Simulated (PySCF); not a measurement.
# Geometry relaxation of CH3F2Si

The run: geometry relaxation of CH3F2Si, multiplicity 2. Method and program: PBE0-D3(BJ)/def2-SVP geometry optimisation, gas phase (PySCF 2.14.0).

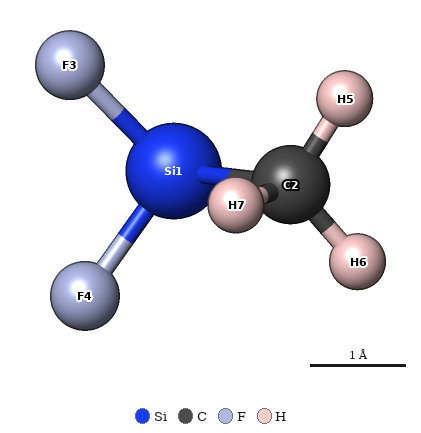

Fig. 1: The starting structure (ball-and-stick view, seen at a tilt; atoms are numbered from 1 in the order of the input). Bond lengths as drawn: C–H 1.08 to 1.10 Å, C–Si 1.91 Å and F–Si 1.60 to 1.61 Å.

**The input**
```
{"job": {"xc": "PBE0", "basis": "def2-SVP", "d3": "d3bj", "grid": 2, "kind": "geom", "shake": 0.01}, "charge": 0, "multiplicity": 2}
Si    -0.242575    -1.035939     0.414806
C     -0.208062     0.634609    -0.513067
F     -0.139582    -0.748541     1.988194
F      1.154391    -1.805971     0.173728
H     -1.066194     1.249835    -0.288550
H     -0.172732     0.497310    -1.587571
H      0.705371     1.174694    -0.210390
```

The first line tells a small driver script what to run in PySCF; the rest is the geometry in Å.

Machine: 1 CPU thread, shared host.

Command:
```bash
OMP_NUM_THREADS=1 python <driver script> task.json out
```

**Output**
```
step   0  E = -528.52809476  max force = 0.016328
step   1  E = -528.53027828  max force = 0.004227
step   2  E = -528.53070841  max force = 0.001667
step   3  E = -528.53081121  max force = 0.000962
step   4  E = -528.53082006  max force = 0.000609
step   5  E = -528.53082319  max force = 0.000084
optimisation converged
```

**Trajectory as extended XYZ (Å, eV, eV/Å), 6 frames, from step=0 to step=5**
```
7
Properties=species:S:1:pos:R:3:forces:R:3 step=0 energy=-14381.98201
Si   -0.2426   -1.0359    0.4148    0.0218   0.6413  -0.6759
C    -0.2081    0.6346   -0.5131    0.5853  -0.6979   0.5052
F    -0.1396   -0.7485    1.9882   -0.3205   0.2826   0.8396
F     1.1544   -1.8060    0.1737    0.3132  -0.2731  -0.4595
H    -1.0662    1.2498   -0.2885   -0.6109   0.3259   0.2803
H    -0.1727    0.4973   -1.5876    0.0289  -0.2102  -0.5657
H     0.7054    1.1747   -0.2104   -0.0178  -0.0687   0.0760
7
Properties=species:S:1:pos:R:3:forces:R:3 step=1 energy=-14382.04142
Si    0.0403   -0.9770    0.5803   -0.1405  -0.0214  -0.1153
C    -0.3422    0.4601   -0.5525   -0.0172   0.1417   0.0112
F     0.1042   -0.4143    2.1086    0.1612  -0.0865  -0.2041
F     1.5140   -1.5236    0.1535   -0.0758   0.0770   0.2173
H    -1.2900    0.9599   -0.2982    0.0489  -0.0774   0.0545
H    -0.3741    0.1670   -1.6128    0.0346  -0.0866   0.0729
H     0.4815    1.1810   -0.4150   -0.0113   0.0532  -0.0367
7
Properties=species:S:1:pos:R:3:forces:R:3 step=2 energy=-14382.05313
Si    0.0283   -0.9809    0.5674   -0.0112   0.0549  -0.0524
C    -0.3405    0.4672   -0.5515    0.0167   0.0857  -0.0113
F     0.1197   -0.4216    2.0909    0.0477  -0.0532  -0.0274
F     1.5087   -1.5239    0.1727   -0.0119  -0.0205   0.0852
H    -1.2903    0.9551   -0.2898   -0.0104  -0.0307   0.0161
H    -0.3713    0.1626   -1.6072   -0.0047  -0.0300   0.0019
H     0.4790    1.1948   -0.4187   -0.0263  -0.0062  -0.0122
7
Properties=species:S:1:pos:R:3:forces:R:3 step=3 energy=-14382.05593
Si    0.0295   -0.9759    0.5607   -0.0129   0.0128  -0.0227
C    -0.3398    0.4763   -0.5547    0.0494  -0.0002   0.0120
F     0.1313   -0.4343    2.0879   -0.0084   0.0057   0.0339
F     1.5088   -1.5367    0.1931    0.0140  -0.0170  -0.0070
H    -1.2949    0.9497   -0.2872   -0.0188  -0.0090   0.0021
H    -0.3734    0.1620   -1.6076   -0.0121   0.0000  -0.0093
H     0.4720    1.2121   -0.4283   -0.0113   0.0077  -0.0089
7
Properties=species:S:1:pos:R:3:forces:R:3 step=4 energy=-14382.05617
Si    0.0310   -0.9742    0.5603   -0.0053   0.0005  -0.0077
C    -0.3378    0.4779   -0.5554    0.0313  -0.0046   0.0087
F     0.1303   -0.4360    2.0894   -0.0079   0.0056   0.0143
F     1.5092   -1.5408    0.1962    0.0052  -0.0056  -0.0065
H    -1.2956    0.9459   -0.2867   -0.0086  -0.0038  -0.0003
H    -0.3737    0.1620   -1.6079   -0.0063   0.0021  -0.0032
H     0.4701    1.2183   -0.4320   -0.0083   0.0059  -0.0051
7
Properties=species:S:1:pos:R:3:forces:R:3 step=5 energy=-14382.05625
Si    0.0321   -0.9732    0.5602    0.0034  -0.0025   0.0028
C    -0.3352    0.4787   -0.5558    0.0031  -0.0034   0.0012
F     0.1270   -0.4364    2.0905   -0.0033  -0.0003  -0.0043
F     1.5098   -1.5437    0.1988   -0.0023   0.0025   0.0006
H    -1.2956    0.9416   -0.2868    0.0002   0.0002  -0.0012
H    -0.3728    0.1621   -1.6082    0.0007   0.0014   0.0002
H     0.4684    1.2241   -0.4349   -0.0018   0.0020   0.0007
```

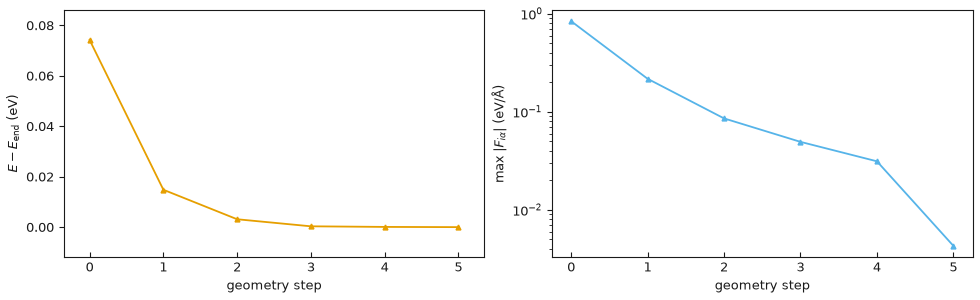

Fig. 2: Progress of the relaxation, step by step (steps are counted from 0).

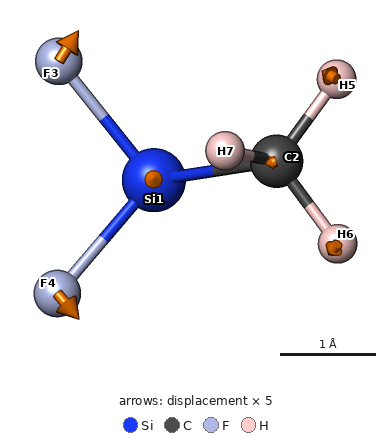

Fig. 3: The starting structure with the displacements as orange arrows, magnified 5 times (ball-and-stick view, seen at a tilt). The two geometries are laid on each other by the best rigid fit. F3 moves most after the best rigid fit: 0.079 Å. Largest moves by element: F 0.079 Å, H 0.047 Å, Si 0.038 Å, C 0.025 Å. Among the contacts that change: Si1–C2 1.911 → 1.868 Å, Si1–F3 1.603 → 1.625 Å, C2–H5 1.079 → 1.100 Å, Si1–F4 1.613 → 1.625 Å. Among the angles that change: F3–Si1–F4 100.2° → 105.8°. Over 5 geometry steps the energy falls by 0.074 eV. Largest force component: 0.84 eV/Å at the start, 0.0043 eV/Å at the end. (Atoms are counted from 1 in the order of the input.)

**Summary**

```tsv
quantity	value
outcome	converged
total energy	−528.530823 hartree
⟨S²⟩	0.751
dipole moment	2.28 D
point group	Cs
wall time	37 s
peak memory	0.4 GiB
```

Hardware: one thread of Arm Neoverse N1. The machine was shared with other jobs.
